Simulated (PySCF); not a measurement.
**What a change does: NMR shielding calculation on C₆H₁₄OSi**

System: C₆H₁₄OSi, SMILES C=C(O[SiH3])C(C)(C)C.
Method of run A: GIAO PBE0/pcSseg-1 NMR shielding, non-relativistic, IEF-PCM acetonitrile (PySCF 2.14.0).

The geometry comes from this level: PBE0-D3(BJ)/def2-SVP. Text and figures count atoms from 1; the logs count them from 0 in places.

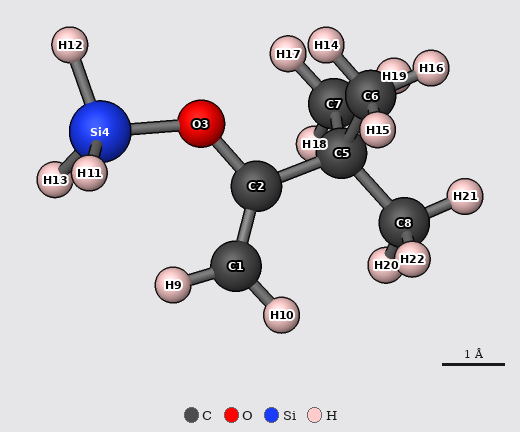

The structure as given in the input (ball-and-stick view, seen at a tilt; atoms are numbered from 1 in the order of the input). Bond lengths as drawn: C–C 1.34 to 1.54 Å, C–H 1.09 to 1.10 Å, C–O 1.36 Å, H–Si 1.49 Å and O–Si 1.68 Å.

## Input file, run A
```
{"job": {"kind": "nmr", "xc": "PBE0", "basis": "pcSseg-1", "solvent": "acetonitrile", "pop": true}, "charge": 0, "multiplicity": 1}
C      0.468606    -2.254051    -0.792922
C      0.087272    -1.007371    -0.483543
O      0.946451    -0.078050     0.012294
Si     2.580630    -0.272899     0.345634
C     -1.312720    -0.438113    -0.626486
C     -1.250001     0.765906    -1.577141
C     -1.788849     0.025846     0.757295
C     -2.289875    -1.471402    -1.179550
H      1.501016    -2.587402    -0.659997
H     -0.239427    -2.979206    -1.188537
H      3.332423    -0.635767    -0.891890
H      3.025534     1.048853     0.859611
H      2.784858    -1.333301     1.376535
H     -0.544687     1.522357    -1.205684
H     -0.924794     0.456235    -2.582420
H     -2.243576     1.232213    -1.666481
H     -1.092298     0.759943     1.185643
H     -1.863286    -0.824741     1.452469
H     -2.782470     0.494260     0.680458
H     -2.370545    -2.348171    -0.519113
H     -3.291850    -1.024303    -1.266217
H     -1.990383    -1.817533    -2.180517
```

The first line tells a small driver script what to run in PySCF; the rest is the geometry in Å.

Command:
```bash
OMP_NUM_THREADS=1 python <driver script> task.json out
```

Hardware: 1 CPU thread, shared host.

## Output (run A)
```
coarse grid: 17912 points
cycle   1  E = -601.0925116009  dE =  6.532e-01  |g| = 6.911e-01  |ddm| = 4.023e+00
cycle   2  E = -601.0183120921  dE =  7.420e-02  |g| = 9.461e-01  |ddm| = 1.260e+00
cycle   3  E = -601.1877394212  dE = -1.694e-01  |g| = 1.302e-01  |ddm| = 8.152e-01
cycle   4  E = -601.1908446973  dE = -3.105e-03  |g| = 3.829e-02  |ddm| = 1.162e-01
cycle   5  E = -601.1911467328  dE = -3.020e-04  |g| = 1.404e-02  |ddm| = 3.663e-02
cycle   6  E = -601.1911920946  dE = -4.536e-05  |g| = 3.295e-03  |ddm| = 1.363e-02
cycle   7  E = -601.1911946177  dE = -2.523e-06  |g| = 6.075e-04  |ddm| = 3.414e-03
final grid: 165592 points
cycle   8  E = -601.2512846630  dE = -5.303e-05  |g| = 1.093e-02  |ddm| = 4.098e-02
cycle   9  E = -601.2512640868  dE =  2.058e-05  |g| = 1.504e-02  |ddm| = 2.101e-02
cycle  10  E = -601.2513111650  dE = -4.708e-05  |g| = 1.670e-03  |ddm| = 1.206e-02
cycle  11  E = -601.2513117015  dE = -5.365e-07  |g| = 2.807e-04  |ddm| = 1.471e-03
cycle  12  E = -601.2513117137  dE = -1.222e-08  |g| = 1.531e-04  |ddm| = 3.963e-04
cycle  13  E = -601.2513117192  dE = -5.457e-09  |g| = 3.773e-05  |ddm| = 1.489e-04
cycle  14  E = -601.2513117195  dE = -3.251e-10  |g| = 8.206e-06  |ddm| = 3.312e-05
converged SCF energy = -601.2513117195

GIAO shielding tensors (ppm)
atom      isotropic    diamagn.    paramagn.     s11        s22        s33       span
  0 C       97.940     257.971    -160.031     15.896    113.786    164.137    148.241
  1 C        5.155     253.800    -248.645   -113.552     32.537     96.479    210.031
  2 O      224.855     403.995    -179.141    129.404    233.557    311.603    182.199
  3 Si     387.545     880.315    -492.769    346.345    351.754    464.538    118.193
  4 C      146.583     243.697     -97.114    137.163    143.632    158.954     21.791
  5 C      155.404     248.316     -92.912    138.830    142.251    185.131     46.301
  6 C      155.435     248.770     -93.335    139.001    142.186    185.118     46.117
  7 C      156.305     246.850     -90.544    143.554    143.712    181.650     38.096
  8 H       27.071      32.003      -4.932     24.215     25.283     31.714      7.499
  9 H       26.822      32.583      -5.761     23.208     25.969     31.290      8.082
 10 H       26.341      29.307      -2.966     23.267     24.477     31.280      8.013
 11 H       26.422      29.317      -2.895     22.764     25.083     31.418      8.654
 12 H       26.353      29.548      -3.195     23.276     24.488     31.295      8.019
 13 H       29.641      31.441      -1.800     24.926     29.449     34.546      9.619
 14 H       30.459      31.031      -0.572     27.134     27.653     36.591      9.456
 15 H       30.350      31.263      -0.913     26.752     27.901     36.397      9.646
 16 H       29.637      31.790      -2.153     24.902     29.478     34.531      9.630
 17 H       30.462      31.506      -1.044     27.142     27.652     36.593      9.451
 18 H       30.353      31.644      -1.291     26.754     27.908     36.398      9.644
 19 H       30.062      30.513      -0.451     26.642     27.683     35.859      9.217
 20 H       30.281      29.466       0.815     26.397     28.234     36.211      9.814
 21 H       30.061      30.389      -0.328     26.657     27.662     35.862      9.205
```

For run B the input was changed thus:
```diff
-"solvent": "acetonitrile"
-"pop": true
+"solvent": "methanol"
+"pop": false
```

Predict how the results change.

The total energy of run B is 0.01 kcal/mol higher: the change of the electrostatic solvation energy at this fixed geometry, without cavity or dispersion terms. No shielding changes by as much as 0.05 ppm. The number of SCF iterations is the same.

## Output (run B)
```
coarse grid: 17912 points
cycle   1  E = -601.0924826670  dE =  6.532e-01  |g| = 6.911e-01  |ddm| = 4.023e+00
cycle   2  E = -601.0182281383  dE =  7.425e-02  |g| = 9.463e-01  |ddm| = 1.261e+00
cycle   3  E = -601.1877198116  dE = -1.695e-01  |g| = 1.303e-01  |ddm| = 8.156e-01
cycle   4  E = -601.1908286671  dE = -3.109e-03  |g| = 3.832e-02  |ddm| = 1.163e-01
cycle   5  E = -601.1911310757  dE = -3.024e-04  |g| = 1.406e-02  |ddm| = 3.668e-02
cycle   6  E = -601.1911765612  dE = -4.549e-05  |g| = 3.296e-03  |ddm| = 1.365e-02
cycle   7  E = -601.1911790852  dE = -2.524e-06  |g| = 6.082e-04  |ddm| = 3.417e-03
final grid: 165592 points
cycle   8  E = -601.2512692404  dE = -5.303e-05  |g| = 1.093e-02  |ddm| = 4.098e-02
cycle   9  E = -601.2512486514  dE =  2.059e-05  |g| = 1.504e-02  |ddm| = 2.101e-02
cycle  10  E = -601.2512957453  dE = -4.709e-05  |g| = 1.670e-03  |ddm| = 1.206e-02
cycle  11  E = -601.2512962819  dE = -5.366e-07  |g| = 2.809e-04  |ddm| = 1.472e-03
cycle  12  E = -601.2512962941  dE = -1.225e-08  |g| = 1.533e-04  |ddm| = 3.967e-04
cycle  13  E = -601.2512962996  dE = -5.464e-09  |g| = 3.774e-05  |ddm| = 1.490e-04
cycle  14  E = -601.2512962999  dE = -3.208e-10  |g| = 8.210e-06  |ddm| = 3.314e-05
converged SCF energy = -601.2512962999

GIAO shielding tensors (ppm)
atom      isotropic    diamagn.    paramagn.     s11        s22        s33       span
  0 C       97.938     257.969    -160.031     15.896    113.789    164.130    148.234
  1 C        5.159     253.798    -248.638   -113.541     32.538     96.481    210.022
  2 O      224.855     403.993    -179.138    129.401    233.563    311.601    182.200
  3 Si     387.554     880.315    -492.761    346.351    351.762    464.550    118.200
  4 C      146.584     243.697     -97.113    137.164    143.634    158.954     21.790
  5 C      155.401     248.314     -92.913    138.827    142.249    185.127     46.301
  6 C      155.432     248.768     -93.335    138.998    142.185    185.115     46.117
  7 C      156.301     246.849     -90.548    143.551    143.706    181.648     38.097
  8 H       27.072      32.004      -4.932     24.216     25.284     31.714      7.498
  9 H       26.823      32.584      -5.761     23.209     25.970     31.291      8.082
 10 H       26.341      29.307      -2.966     23.267     24.477     31.280      8.013
 11 H       26.422      29.317      -2.896     22.764     25.083     31.418      8.654
 12 H       26.353      29.548      -3.195     23.276     24.488     31.295      8.019
 13 H       29.640      31.440      -1.800     24.925     29.449     34.545      9.620
 14 H       30.459      31.031      -0.572     27.135     27.653     36.590      9.456
 15 H       30.351      31.264      -0.913     26.753     27.902     36.398      9.645
 16 H       29.636      31.789      -2.153     24.901     29.477     34.531      9.630
 17 H       30.462      31.506      -1.044     27.142     27.652     36.593      9.451
 18 H       30.354      31.645      -1.290     26.755     27.909     36.399      9.643
 19 H       30.062      30.513      -0.451     26.643     27.684     35.859      9.216
 20 H       30.282      29.467       0.815     26.399     28.235     36.212      9.813
 21 H       30.061      30.389      -0.329     26.657     27.662     35.862      9.205
```

## The two runs side by side

```csv
quantity,run A,run B
outcome,converged,converged
total energy (hartree),−601.251312,−601.251296
HOMO (eV),−6.82,−6.82
LUMO (eV),0.47,0.47
dipole moment (D),0.19,0.19
shielding of C1 (ppm),97.9,97.9
shielding of C2 (ppm),5.2,5.2
shielding of Si4 (ppm),387.5,387.6
shielding of C6 (ppm),155.4,155.4
shielding of C7 (ppm),155.4,155.4
shielding of C8 (ppm),156.3,156.3
shielding of H10 (ppm),26.8,26.8
SCF iterations,14,14
basis functions,213,213
wall time (shared host),77 s,71 s
```

Hardware used for the timed runs behind this: one thread of Arm Neoverse N1. The machines were shared with other jobs.
